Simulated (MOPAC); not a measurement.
# Frequency calculation, with input and output: CH$_{3}$F$_{2}$Ga (part 1 of 2)

System: CH$_{3}$F$_{2}$Ga, SMILES F[CH2][GaH][F].
Method: PM6-DH2X, closed shell, dispersion DH2X (MOPAC 23.2.5).

The geometry was optimised with PM6-DH2X.

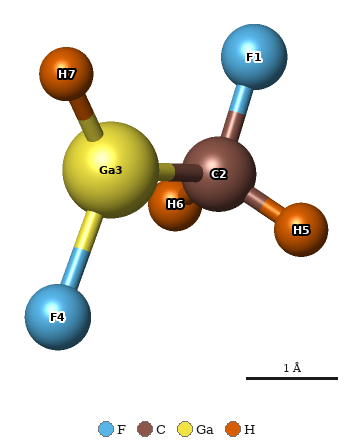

**Figure 1.** The structure as given in the input (ball-and-stick view, seen at a tilt; atoms are numbered from 1 in the order of the input). Sticks mark near contacts. Bond lengths as drawn: C–F 1.37 Å, C–Ga 1.94 Å, C–H 1.11 Å, F–Ga 1.76 Å and Ga–H 1.48 Å.

### The input (run.mop)
```
thermo(298,398,100) force pm6-dh2x threads=1 aux(precision=6)

F[CH2][GaH][F]
F      0.534035 +1     1.738561 +1     0.245236 +1
C     -0.317344 +1     0.695426 +1     0.484752 +1
Ga     0.401272 +1    -0.771216 +1    -0.570743 +1
F     -0.615844 +1    -2.194447 +1    -0.348811 +1
H     -1.340953 +1     1.016406 +1     0.187143 +1
H     -0.326906 +1     0.509148 +1     1.582291 +1
H      1.562517 +1    -0.931844 +1    -1.473122 +1
```

Run on 1 thread of Intel Xeon @ 2.50GHz (Skylake/Cascade Lake), 64 GiB of memory available, shared host.

Run as:
```bash
mopac run.mop
```

### Output
```
MOPAC v23.2.5
PM6-DH2X CALCULATION RESULTS

 *  PM6-DH2X   - CORRECT DISPERSION, HALOGEN AND HYDROGEN BOND TERMS USING PM6-DH2X
 *  FORCE      - FORCE CALCULATION SPECIFIED
 *  THREADS=1  - MULTI-THREADING NOT USED
 *  AUX        - OUTPUT AUXILIARY INFORMATION
 *  THERMO     - THERMODYNAMIC QUANTITIES TO BE CALCULATED
thermo(298,398,100) force pm6-dh2x threads=1 aux(precision=6)

 F[CH2][GaH][F]
   ATOM   CHEMICAL          X               Y               Z
  NUMBER   SYMBOL      (ANGSTROMS)     (ANGSTROMS)     (ANGSTROMS)

     1       F          0.53403500  *   1.73856100  *   0.24523600  *
     2       C         -0.31734400  *   0.69542600  *   0.48475200  *
     3      Ga          0.40127200  *  -0.77121600  *  -0.57074300  *
     4       F         -0.61584400  *  -2.19444700  *  -0.34881100  *
     5       H         -1.34095300  *   1.01640600  *   0.18714300  *
     6       H         -0.32690600  *   0.50914800  *   1.58229100  *
     7       H          1.56251700  *  -0.93184400  *  -1.47312200  *

          CARTESIAN COORDINATES

    NO.       ATOM           X           Y           Z

     1         F          0.5340      1.7386      0.2452
     2         C         -0.3173      0.6954      0.4848
     3        Ga          0.4013     -0.7712     -0.5707
     4         F         -0.6158     -2.1944     -0.3488
     5         H         -1.3410      1.0164      0.1871
     6         H         -0.3269      0.5091      1.5823
     7         H          1.5625     -0.9318     -1.4731

           Empirical Formula: C H3 F2 Ga  =     7 atoms

      MOLECULAR POINT GROUP   :   Cs

      RHF CALCULATION, NO. OF DOUBLY OCCUPIED LEVELS = 12

          *********************************************
          *                                           *
          *                 WARNING                   *
          *                                           *
          *********************************************

          Dispersion parameters missing for Gallium

          *********************************************
          *                                           *
          *              END OF WARNING               *
          *                                           *
          *********************************************

          HEAT OF FORMATION =    -114.693486 KCALS/MOLE

          CARTESIAN COORDINATE DERIVATIVES

   NUMBER  ATOM         X            Y            Z

     1       F     -0.001348     0.000356     0.002037
     2       C     -0.000881     0.000352    -0.003482
     3      Ga      0.000140    -0.001265    -0.001080
     4       F     -0.000006    -0.000178     0.000689
     5       H      0.002039    -0.000462     0.000428
     6       H      0.000143     0.001490     0.000486
     7       H     -0.000088    -0.000290     0.000922

 DIPOLE           X         Y         Z       TOTAL
 POINT-CHG.    -1.911     0.029    -0.000     1.911
 HYBRID         0.468    -0.279     0.000     0.545
 SUM           -1.442    -0.250    -0.000     1.464

          GRADIENT NORM =   0.00551

          MOLECULAR WEIGHT =  122.77

          ROTATIONAL CONSTANTS IN CM(-1)

          A =    0.50281203   B =    0.08785763   C =    0.07588620

           PRINCIPAL MOMENTS OF INERTIA IN UNITS OF 10**(-40)*GRAM-CM**2

          A =       55.6724   B =      318.6149   C =      368.8780

          ORIENTATION OF MOLECULE IN FORCE CALCULATION

    NO.       ATOM         X         Y         Z

     1          F      -1.7829   -1.3995   -0.0000
     2          C      -0.4153   -1.3995   -0.0000
     3         Ga       0.0711    0.4833   -0.0000
     4          F       1.8288    0.6252    0.0001
     5          H      -0.0750   -1.9613   -0.8989
     6          H      -0.0751   -1.9612    0.8989
     7          H      -0.6873    1.7535   -0.0000

    FIRST DERIVATIVES WILL BE USED IN THE CALCULATION OF SECOND DERIVATIVES

          ESTIMATED TIME TO COMPLETE CALCULATION =        0.33 SECONDS

    FOR POINT-GROUP Cs   THERE ARE   2 UNIQUE SYMMETRY FUNCTIONS.

 STEP:   1 TIME =     0.01 SECS, INTEGRAL =      0.01 TIME LEFT: 172799.98
 STEP:   2 TIME =     0.00 SECS, INTEGRAL =      0.01 TIME LEFT: 172799.98
 STEP:   3 TIME =     0.00 SECS, INTEGRAL =      0.02 TIME LEFT: 172799.98
 STEP:   4 TIME =     0.00 SECS, INTEGRAL =      0.02 TIME LEFT: 172799.97
 STEP:   5 TIME =     0.00 SECS, INTEGRAL =      0.02 TIME LEFT: 172799.97
 STEP:   6 TIME =     0.00 SECS, INTEGRAL =      0.03 TIME LEFT: 172799.96
 STEP:   7 TIME =     0.00 SECS, INTEGRAL =      0.03 TIME LEFT: 172799.96
 STEP:   8 TIME =     0.00 SECS, INTEGRAL =      0.04 TIME LEFT: 172799.96
 STEP:   9 TIME =     0.00 SECS, INTEGRAL =      0.04 TIME LEFT: 172799.95
 STEP:  10 TIME =     0.00 SECS, INTEGRAL =      0.04 TIME LEFT: 172799.95
 STEP:  11 TIME =     0.00 SECS, INTEGRAL =      0.04 TIME LEFT: 172799.95
 STEP:  12 TIME =     0.00 SECS, INTEGRAL =      0.05 TIME LEFT: 172799.95
 STEP:  13 TIME =     0.00 SECS, INTEGRAL =      0.05 TIME LEFT: 172799.94
 STEP:  14 TIME =     0.00 SECS, INTEGRAL =      0.05 TIME LEFT: 172799.94
 STEP:  15 TIME =     0.00 SECS, INTEGRAL =      0.05 TIME LEFT: 172799.94
 STEP:  16                       INTEGRAL =      0.05 TIME LEFT: 172799.94
 STEP:  17                       INTEGRAL =      0.05 TIME LEFT: 172799.94
 STEP:  18                       INTEGRAL =      0.05 TIME LEFT: 172799.94
 STEP:  19 TIME =     0.00 SECS, INTEGRAL =      0.06 TIME LEFT: 172799.93
 STEP:  20 TIME =     0.01 SECS, INTEGRAL =      0.07 TIME LEFT: 172799.93
 STEP:  21 TIME =     0.01 SECS, INTEGRAL =      0.07 TIME LEFT: 172799.92

(To convert to Hartree/Bohr^2, multiply by (10^(-21) x N x a0^2)/(4.184 x 627.51) =  0.0642)

           FORCE MATRIX IN MILLIDYNES/ANGSTROM

                  F  1       C  2      Ga  3       F  4       H  5       H  6
 ------------------------------------------------------------------------------
     F    1   7.134725
     C    2   5.817082  10.837200
    Ga    3   0.516241   2.634462   8.551073
     F    4   0.065347   0.160423   4.481459   4.741760
     H    5   0.723408   3.312426   0.478118   0.027030   4.039099
     H    6   0.722239   3.311893   0.477999   0.026812   0.421595   4.039099
     H    7   0.019796   0.189724   3.289384   0.193693   0.042673   0.042640

                  H  7
 ------------------
     H    7   3.378440

          HEAT OF FORMATION =    -114.693486 KCALS/MOLE

          ZERO POINT ENERGY      23.198 KCAL/MOL

           NORMAL COORDINATE ANALYSIS (Total motion = 1 Angstrom)

   Root No.       1         2         3         4         5         6         7         8

                 1 A"      1 A'      2 A'      2 A"      3 A'      4 A'      5 A'      3 A"

                  57.4     143.1     263.9     447.0     628.0     707.8     736.4     779.1

           1   -0.0000   -0.0536    0.1574   -0.0000    0.0149    0.0107    0.0015   -0.0000
           2    0.0000    0.1254    0.2154    0.0000    0.0067   -0.0106   -0.0025    0.0000
           3    0.1171   -0.0000    0.0000    0.0049   -0.0000    0.0000   -0.0000    0.0131
           4    0.0000   -0.0487    0.1561    0.0000    0.0052    0.0030    0.0017    0.0000
           5   -0.0000   -0.0548   -0.0380   -0.0000    0.0215    0.2258    0.1149   -0.0000
           6   -0.1182   -0.0000    0.0000   -0.0010   -0.0000   -0.0000   -0.0000   -0.0890
           7    0.0000    0.0280   -0.0554    0.0000   -0.0198    0.0189   -0.0640   -0.0000
           8   -0.0000   -0.0802   -0.0268   -0.0000   -0.0191   -0.0397   -0.0247    0.0000
           9   -0.0337    0.0000   -0.0000   -0.0184   -0.0000    0.0000   -0.0000    0.0111
          10   -0.0000   -0.0004   -0.0565   -0.0000    0.0143   -0.0873    0.2399    0.0000
          11    0.0000    0.2217   -0.0817    0.0000    0.0241   -0.0072    0.0142   -0.0000
          12    0.1081   -0.0000   -0.0000    0.0200    0.0000   -0.0000    0.0000   -0.0047
          13   -0.1531   -0.1163    0.1049    0.0034    0.0319    0.0845    0.0544    0.0092
          14    0.0848   -0.0905   -0.0664   -0.1342    0.0383    0.2430    0.1301   -0.3276
          15   -0.2294   -0.0007    0.0025    0.0942   -0.0058   -0.0015   -0.0022    0.1480
          16    0.1531   -0.1163    0.1049   -0.0034    0.0319    0.0845    0.0544   -0.0092
          17   -0.0848   -0.0905   -0.0664    0.1342    0.0383    0.2430    0.1301    0.3277
          18   -0.2293    0.0007   -0.0025    0.0941    0.0058    0.0015    0.0022    0.1479
          19    0.0000   -0.1064   -0.1412   -0.0000    0.6928   -0.0670   -0.2539    0.0000
          20   -0.0000   -0.1562   -0.0823    0.0000    0.4111   -0.0908   -0.1424   -0.0000
          21   -0.0458    0.0000   -0.0000    0.6278    0.0000   -0.0000   -0.0000   -0.1629

   Root No.       9        10        11        12        13        14        15

                 4 A"      6 A'      7 A'      8 A'      9 A'      5 A"     10 A'

                1091.5    1181.5    1206.2    1280.6    2398.0    2620.0    2686.7

           1    0.0000    0.1012    0.0378   -0.0455   -0.0003    0.0000   -0.0028
           2   -0.0000   -0.0135    0.0051   -0.0104   -0.0000   -0.0000    0.0009
           3   -0.0296    0.0000    0.0000   -0.0000   -0.0000   -0.0016    0.0000
           4   -0.0000   -0.0935   -0.0582    0.1382    0.0014    0.0000   -0.0206
           5    0.0000    0.0474   -0.0649    0.0153    0.0014   -0.0000    0.0335
           6    0.0483   -0.0000   -0.0000    0.0000   -0.0000   -0.0569   -0.0000
           7   -0.0000   -0.0016    0.0011   -0.0016    0.0070   -0.0000    0.0001
           8    0.0000    0.0002   -0.0002   -0.0009   -0.0119   -0.0000    0.0008
           9    0.0018   -0.0000   -0.0000    0.0000    0.0000   -0.0003    0.0000
          10    0.0000    0.0019   -0.0003   -0.0000    0.0004   -0.0000   -0.0002
          11    0.0000    0.0005   -0.0002   -0.0008   -0.0006    0.0000   -0.0000
          12   -0.0004    0.0000    0.0000   -0.0000   -0.0000   -0.0000   -0.0000
          13   -0.4299   -0.3577   -0.0324   -0.3462    0.0001   -0.1549    0.1464
          14   -0.1195   -0.1662    0.3505    0.0417   -0.0068    0.2520   -0.2328
          15   -0.0564    0.0115   -0.2390   -0.1882   -0.0001    0.3650   -0.3893
          16    0.4299   -0.3577   -0.0324   -0.3462    0.0001    0.1549    0.1464
          17    0.1195   -0.1662    0.3505    0.0418   -0.0068   -0.2520   -0.2328
          18   -0.0563   -0.0115    0.2390    0.1882    0.0001    0.3650    0.3894
          19    0.0000   -0.0000   -0.0216    0.0173   -0.5010   -0.0000    0.0001
          20   -0.0000    0.0002   -0.0054    0.0076    0.8301   -0.0000   -0.0035
          21   -0.0205   -0.0000   -0.0000    0.0000   -0.0000   -0.0015    0.0000

           MASS-WEIGHTED COORDINATE ANALYSIS (NORMAL COORDINATES)

   Root No.       1         2         3         4         5         6         7         8

                 1 A"      1 A'      2 A'      2 A"      3 A'      4 A'      5 A'      3 A"

                  57.4     143.1     263.9     447.0     628.0     707.8     736.4     779.1

           1   -0.0000   -0.1680    0.4656   -0.0000    0.0754    0.0457    0.0049   -0.0000
           2    0.0000    0.3928    0.6371    0.0000    0.0339   -0.0453   -0.0085    0.0000
           3    0.5383   -0.0000    0.0000    0.0305   -0.0000    0.0000   -0.0000    0.0908
           4    0.0000   -0.1212    0.3671    0.0000    0.0211    0.0102    0.0045    0.0000
           5   -0.0000   -0.1366   -0.0893   -0.0000    0.0868    0.7659    0.3046   -0.0000
           6   -0.4319   -0.0000    0.0000   -0.0052   -0.0000   -0.0000   -0.0000   -0.4907
           7    0.0000    0.1681   -0.3137    0.0000   -0.1923    0.1543   -0.4085   -0.0000
           8   -0.0000   -0.4817   -0.1517   -0.0000   -0.1861   -0.3248   -0.1576    0.0000
           9   -0.2968    0.0000   -0.0000   -0.2208   -0.0000    0.0000   -0.0000    0.1477
          10   -0.0000   -0.0013   -0.1673   -0.0000    0.0725   -0.3725    0.7998    0.0000
          11    0.0000    0.6947   -0.2417    0.0000    0.1223   -0.0309    0.0473   -0.0000
          12    0.4968   -0.0000   -0.0000    0.1252    0.0000   -0.0000    0.0000   -0.0325
          13   -0.1620   -0.0839    0.0714    0.0049    0.0373    0.0830    0.0418    0.0147
          14    0.0897   -0.0653   -0.0452   -0.1939    0.0448    0.2388    0.0999   -0.5235
          15   -0.2427   -0.0005    0.0017    0.1360   -0.0068   -0.0015   -0.0017    0.2364
          16    0.1620   -0.0839    0.0714   -0.0049    0.0373    0.0830    0.0418   -0.0147
          17   -0.0897   -0.0653   -0.0452    0.1939    0.0448    0.2388    0.0999    0.5235
          18   -0.2427    0.0005   -0.0017    0.1360    0.0068    0.0015    0.0017    0.2364
          19    0.0000   -0.0768   -0.0962   -0.0000    0.8097   -0.0658   -0.1949    0.0000
          20   -0.0000   -0.1127   -0.0561    0.0000    0.4805   -0.0893   -0.1093   -0.0000
          21   -0.0485    0.0000   -0.0000    0.9069    0.0000   -0.0000   -0.0000   -0.2603

   Root No.       9        10        11        12        13        14        15

                 4 A"      6 A'      7 A'      8 A'      9 A'      5 A"     10 A'

                1091.5    1181.5    1206.2    1280.6    2398.0    2620.0    2686.7
```

Time and hardware: the MOPAC run behind this (7 atoms in its input) took 0.16 s (wall time) on one thread of Intel Xeon Platinum 8259CL (Skylake/Cascade Lake). The machine was shared with other jobs, which can slow a run.
